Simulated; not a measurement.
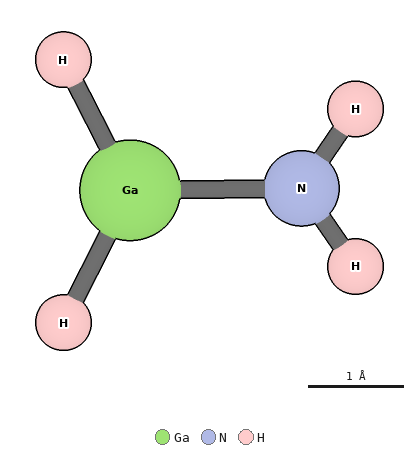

**Figure 1.** The input geometry (ball-and-stick view, seen at a tilt). Sticks mark near contacts. Bond lengths as drawn: Ga–H 1.56 Å, Ga–N 1.81 Å and H–N 1.01 Å.

**Nudged elastic band, with input and output: GaNH4 (part 1 of 2)**

- system: GaNH4
- method: RKS PBE0/def2-SVP

The run did not end well. It belongs to a series of runs on one base structure; here: band between the two ends.

What the program printed:
```
Engine: dft, aarch64-unknown-linux-gnu
Functional definition: PBE0
  parameter a = 0.25
  parameter kappa = 0.804
  parameter beta = 0.06672455060314922
  exchange = (1 - a)*pbe_x(kappa = kappa, mu = beta*pi^2/3) + a*exact_x
  correlation = pbe_c(beta = beta)
720 factors; integrals over basis functions are off by at most 2.9e-4 eV
mean field evaluation 1: about -53910.6562 eV, gradient 5.6e1 eV
mean field evaluation 2: about -53888.6846 eV, gradient 1.0e2 eV
mean field evaluation 4: about -53916.6748 eV, gradient 3.8e0 eV
mean field evaluation 8: about -53916.6966 eV, gradient 1.8e-2 eV
mean field -53916.69663034 eV, -1981.4020551156 hartree, gradient 1.8e-5 eV, S^2 0.000000; 0 other end points of the search recorded, 0 dependent functions left out
the calculation of the forces begins
reference -53916.69665708 eV, -1981.4020560980 hartree; 21, 21 occupied and 45, 45 virtual orbitals, 720 factors
720 factors; integrals over basis functions are off by at most 9.5e-4 eV
mean field evaluation 16: about -53908.4043 eV, gradient 5.9e1 eV
mean field -53916.03801752 eV, -1981.3778515407 hartree, gradient 3.9e-5 eV, S^2 0.000000; 0 other end points of the search recorded, 0 dependent functions left out
[... from here on the field's lines of each further geometry are left out, up to the last ...]
NEB iter   1: max|band force component| = 4.549e0 eV/Å  barrier→ = 5.3532 eV  barrier← = 4.6946 eV  Δτ_max = 0.1966 Å  (183 SCF iters)
NEB iter   2: max|band force component| = 2.707e0 eV/Å  barrier→ = 4.1443 eV  barrier← = 3.4857 eV  Δτ_max = 0.2000 Å  (148 SCF iters)
NEB iter   3: max|band force component| = 6.222e0 eV/Å  barrier→ = 3.3299 eV  barrier← = 2.6713 eV  Δτ_max = 0.0984 Å  (148 SCF iters)
NEB iter   4: max|band force component| = 2.185e0 eV/Å  barrier→ = 2.7926 eV  barrier← = 2.1340 eV  Δτ_max = 0.1940 Å  (140 SCF iters)
NEB iter   5: max|band force component| = 1.337e0 eV/Å  barrier→ = 2.4135 eV  barrier← = 1.7549 eV  Δτ_max = 0.2000 Å  (139 SCF iters)
NEB iter   6: max|band force component| = 5.518e0 eV/Å  barrier→ = 2.7392 eV  barrier← = 2.0806 eV  Δτ_max = 0.1000 Å  (142 SCF iters)
NEB iter   7: max|band force component| = 3.117e0 eV/Å  barrier→ = 2.8599 eV  barrier← = 2.2013 eV  Δτ_max = 0.0992 Å  (135 SCF iters)
NEB iter   8: max|band force component| = 1.441e0 eV/Å  barrier→ = 2.9534 eV  barrier← = 2.2948 eV  Δτ_max = 0.1016 Å  (139 SCF iters)
NEB iter   9: max|band force component| = 6.127e-1 eV/Å  barrier→ = 3.0320 eV  barrier← = 2.3733 eV  Δτ_max = 0.1996 Å  (135 SCF iters)
NEB iter  10: max|band force component| = 1.204e0 eV/Å  barrier→ = 2.5456 eV  barrier← = 1.8870 eV  Δτ_max = 0.1036 Å  (138 SCF iters)
NEB iter  11: max|band force component| = 8.495e-1 eV/Å  barrier→ = 2.2600 eV  barrier← = 1.6013 eV  Δτ_max = 0.1003 Å  (139 SCF iters)
NEB iter  12: max|band force component| = 1.937e0 eV/Å  barrier→ = 1.9154 eV  barrier← = 1.2568 eV  Δτ_max = 0.0503 Å  (142 SCF iters)
NEB iter  13: max|band force component| = 1.384e0 eV/Å  barrier→ = 1.7247 eV  barrier← = 1.0660 eV  Δτ_max = 0.0501 Å  (127 SCF iters)
NEB iter  14: max|band force component| = 7.694e-1 eV/Å  barrier→ = 1.5948 eV  barrier← = 0.9362 eV  Δτ_max = 0.1010 Å  (129 SCF iters)
NEB iter  15: max|band force component| = 6.771e-1 eV/Å  barrier→ = 1.4932 eV  barrier← = 0.8346 eV  Δτ_max = 0.1010 Å  (139 SCF iters)
NEB iter  16: max|band force component| = 5.644e-1 eV/Å  barrier→ = 1.4767 eV  barrier← = 0.8181 eV  Δτ_max = 0.2000 Å  (140 SCF iters)
NEB iter  17: max|band force component| = 6.105e-1 eV/Å  barrier→ = 1.3384 eV  barrier← = 0.6798 eV  Δτ_max = 0.2000 Å  (143 SCF iters)
NEB iter  18: max|band force component| = 4.085e-1 eV/Å  barrier→ = 1.3078 eV  barrier← = 0.6492 eV  CI = image 4  Δτ_max = 0.2000 Å  (140 SCF iters)
NEB iter  19: max|band force component| = 4.635e-1 eV/Å  barrier→ = 1.3029 eV  barrier← = 0.6443 eV  CI = image 4  Δτ_max = 0.1003 Å  (140 SCF iters)
NEB iter  20: max|band force component| = 3.556e-1 eV/Å  barrier→ = 1.3081 eV  barrier← = 0.6495 eV  CI = image 4  Δτ_max = 0.1001 Å  (136 SCF iters)
NEB iter  21: max|band force component| = 3.526e-1 eV/Å  barrier→ = 1.3180 eV  barrier← = 0.6594 eV  CI = image 4  Δτ_max = 0.1000 Å  (138 SCF iters)
NEB iter  22: max|band force component| = 3.458e-1 eV/Å  barrier→ = 1.3198 eV  barrier← = 0.6612 eV  CI = image 4  Δτ_max = 0.1002 Å  (133 SCF iters)
NEB iter  23: max|band force component| = 2.764e-1 eV/Å  barrier→ = 1.3106 eV  barrier← = 0.6520 eV  CI = image 4  Δτ_max = 0.0503 Å  (131 SCF iters)
NEB iter  24: max|band force component| = 2.569e-1 eV/Å  barrier→ = 1.3016 eV  barrier← = 0.6430 eV  CI = image 4  Δτ_max = 0.0504 Å  (127 SCF iters)
NEB iter  25: max|band force component| = 2.619e-1 eV/Å  barrier→ = 1.2903 eV  barrier← = 0.6317 eV  CI = image 4  Δτ_max = 0.1013 Å  (126 SCF iters)
NEB iter  26: max|band force component| = 3.016e0 eV/Å  barrier→ = 1.2841 eV  barrier← = 0.6255 eV  CI = image 1  Δτ_max = 0.0999 Å  (132 SCF iters)
NEB iter  27: max|band force component| = 3.190e0 eV/Å  barrier→ = 1.4631 eV  barrier← = 0.8045 eV  CI = image 1  Δτ_max = 0.2000 Å  (130 SCF iters)
NEB iter  28: max|band force component| = 3.804e0 eV/Å  barrier→ = 2.0009 eV  barrier← = 1.3422 eV  CI = image 1  Δτ_max = 0.1883 Å  (140 SCF iters)
NEB iter  29: max|band force component| = 3.631e0 eV/Å  barrier→ = 2.4650 eV  barrier← = 1.8064 eV  CI = image 1  Δτ_max = 0.1950 Å  (141 SCF iters)
NEB iter  30: max|band force component| = 3.561e0 eV/Å  barrier→ = 2.8134 eV  barrier← = 2.1548 eV  CI = image 1  Δτ_max = 0.2000 Å  (140 SCF iters)
NEB iter  31: max|band force component| = 3.433e0 eV/Å  barrier→ = 2.8310 eV  barrier← = 2.1724 eV  CI = image 1  Δτ_max = 0.1703 Å  (138 SCF iters)
NEB iter  32: max|band force component| = 3.136e0 eV/Å  barrier→ = 2.7255 eV  barrier← = 2.0669 eV  CI = image 1  Δτ_max = 0.2000 Å  (142 SCF iters)
NEB iter  33: max|band force component| = 3.081e0 eV/Å  barrier→ = 2.7093 eV  barrier← = 2.0506 eV  CI = image 1  Δτ_max = 0.1930 Å  (137 SCF iters)
NEB iter  34: max|band force component| = 2.911e0 eV/Å  barrier→ = 2.7013 eV  barrier← = 2.0427 eV  CI = image 1  Δτ_max = 0.1836 Å  (134 SCF iters)
NEB iter  35: max|band force component| = 2.088e0 eV/Å  barrier→ = 2.7006 eV  barrier← = 2.0420 eV  CI = image 1  Δτ_max = 0.1937 Å  (136 SCF iters)
NEB iter  36: max|band force component| = 1.394e0 eV/Å  barrier→ = 2.6994 eV  barrier← = 2.0407 eV  CI = image 1  Δτ_max = 0.1966 Å  (137 SCF iters)
NEB iter  37: max|band force component| = 2.367e0 eV/Å  barrier→ = 2.6989 eV  barrier← = 2.0403 eV  CI = image 1  Δτ_max = 0.1033 Å  (136 SCF iters)
NEB iter  38: max|band force component| = 1.349e0 eV/Å  barrier→ = 2.6988 eV  barrier← = 2.0402 eV  CI = image 1  Δτ_max = 0.1012 Å  (135 SCF iters)
NEB iter  39: max|band force component| = 7.885e-1 eV/Å  barrier→ = 2.6987 eV  barrier← = 2.0401 eV  CI = image 1  Δτ_max = 0.0999 Å  (133 SCF iters)
NEB iter  40: max|band force component| = 4.506e-1 eV/Å  barrier→ = 2.6987 eV  barrier← = 2.0401 eV  CI = image 1  Δτ_max = 0.0999 Å  (130 SCF iters)
NEB iter  41: max|band force component| = 3.023e-1 eV/Å  barrier→ = 2.6987 eV  barrier← = 2.0401 eV  CI = image 1  Δτ_max = 0.0997 Å  (133 SCF iters)
NEB iter  42: max|band force component| = 3.621e-1 eV/Å  barrier→ = 2.6987 eV  barrier← = 2.0401 eV  CI = image 1  Δτ_max = 0.0996 Å  (127 SCF iters)
NEB iter  43: max|band force component| = 4.191e-1 eV/Å  barrier→ = 2.6987 eV  barrier← = 2.0401 eV  CI = image 1  Δτ_max = 0.2000 Å  (129 SCF iters)
NEB iter  44: max|band force component| = 6.355e-1 eV/Å  barrier→ = 2.6986 eV  barrier← = 2.0400 eV  CI = image 1  Δτ_max = 0.1000 Å  (132 SCF iters)
NEB iter  45: max|band force component| = 1.945e-1 eV/Å  barrier→ = 2.6979 eV  barrier← = 2.0392 eV  CI = image 1  Δτ_max = 0.2000 Å  (134 SCF iters)
NEB iter  46: max|band force component| = 3.186e-1 eV/Å  barrier→ = 2.6923 eV  barrier← = 2.0337 eV  CI = image 1  Δτ_max = 0.0998 Å  (138 SCF iters)
NEB iter  47: max|band force component| = 5.133e-1 eV/Å  barrier→ = 2.6736 eV  barrier← = 2.0150 eV  CI = image 1  Δτ_max = 0.0982 Å  (137 SCF iters)
NEB iter  48: max|band force component| = 1.020e0 eV/Å  barrier→ = 2.6068 eV  barrier← = 1.9482 eV  CI = image 1  Δτ_max = 0.0998 Å  (130 SCF iters)
NEB iter  49: max|band force component| = 1.762e0 eV/Å  barrier→ = 2.4232 eV  barrier← = 1.7646 eV  CI = image 1  Δτ_max = 0.2000 Å  (133 SCF iters)
NEB iter  50: max|band force component| = 2.769e0 eV/Å  barrier→ = 2.0762 eV  barrier← = 1.4176 eV  CI = image 1  Δτ_max = 0.2000 Å  (140 SCF iters)
NEB iter  51: max|band force component| = 7.696e0 eV/Å  barrier→ = 2.0187 eV  barrier← = 1.3601 eV  CI = image 1  Δτ_max = 0.1000 Å  (135 SCF iters)
NEB iter  52: max|band force component| = 3.488e0 eV/Å  barrier→ = 1.6221 eV  barrier← = 0.9635 eV  CI = image 1  Δτ_max = 0.1939 Å  (133 SCF iters)
NEB iter  53: max|band force component| = 1.675e0 eV/Å  barrier→ = 1.4703 eV  barrier← = 0.8117 eV  CI = image 1  Δτ_max = 0.1924 Å  (139 SCF iters)
NEB iter  54: max|band force component| = 1.227e0 eV/Å  barrier→ = 1.3118 eV  barrier← = 0.6532 eV  CI = image 1  Δτ_max = 0.1662 Å  (132 SCF iters)
NEB iter  55: max|band force component| = 9.408e-1 eV/Å  barrier→ = 1.1156 eV  barrier← = 0.4570 eV  CI = image 4  Δτ_max = 0.2000 Å  (129 SCF iters)
NEB iter  56: max|band force component| = 5.933e-1 eV/Å  barrier→ = 1.1148 eV  barrier← = 0.4562 eV  CI = image 4  Δτ_max = 0.2000 Å  (131 SCF iters)
NEB iter  57: max|band force component| = 8.150e-1 eV/Å  barrier→ = 1.1144 eV  barrier← = 0.4558 eV  CI = image 4  Δτ_max = 0.0998 Å  (131 SCF iters)
NEB iter  58: max|band force component| = 9.220e-1 eV/Å  barrier→ = 1.1398 eV  barrier← = 0.4812 eV  CI = image 1  Δτ_max = 0.1007 Å  (131 SCF iters)
NEB iter  59: max|band force component| = 9.514e-1 eV/Å  barrier→ = 1.1906 eV  barrier← = 0.5320 eV  CI = image 1  Δτ_max = 0.2000 Å  (136 SCF iters)
the calculation of the forces begins
reference -53915.57966184 eV, -1981.3610072801 hartree; 21, 21 occupied and 45, 45 virtual orbitals, 720 factors
these checks for a lower state are left out or cut short: starts, cluster_reference, orbital_swaps, neighbouring_geometries, increment
720 factors; integrals over basis functions are off by at most 1.3e-3 eV
mean field -53916.02245585 eV, -1981.3772796600 hartree, gradient 6.0e-5 eV, S^2 0.000000; 0 other end points of the search recorded, 0 dependent functions left out
the calculation of the forces begins
reference -53916.02247987 eV, -1981.3772805426 hartree; 21, 21 occupied and 45, 45 virtual orbitals, 720 factors
NEB iter  60: max|band force component| = 1.136e0 eV/Å  barrier→ = 1.2193 eV  barrier← = 0.5607 eV  CI = image 1  Δτ_max = 0.1937 Å  (134 SCF iters)
```

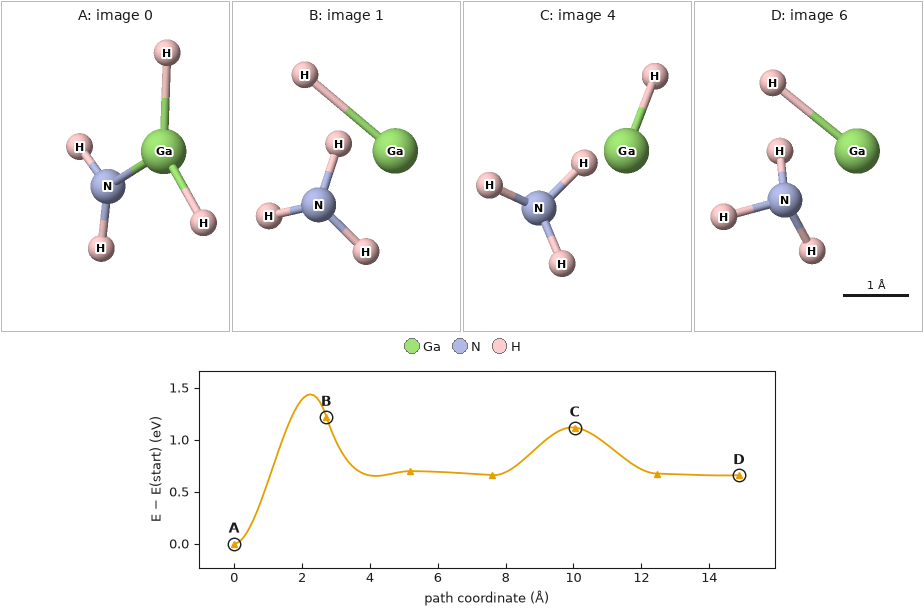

**Figure 2.** Images of the last band (counted from 0; ball-and-stick, seen at a tilt) above the energy along the path; the line is a cubic interpolation that uses the forces. The highest image is number 1, 1.219 eV above the start and 0.561 eV above the end (the climbing image); the end lies 0.659 eV above the start. A further maximum stands at image 4, 1.117 eV from the start. The path is 14.88 Å long. The band had not converged after 60 iterations.

Cost: the PBE0/def2-SVP path search behind this (6 atoms in its input) lasted 8.7 min of wall time on one thread of Arm Neoverse V1, with a peak memory of 0.12 GiB. Launch command: `dft run input.yaml --threads 1 --pin off --max-ram 2048MiB --backend cpu --events-out ev --progress --plain --runs-dir out`. The host was shared, so the time is rough. The program was a development build.
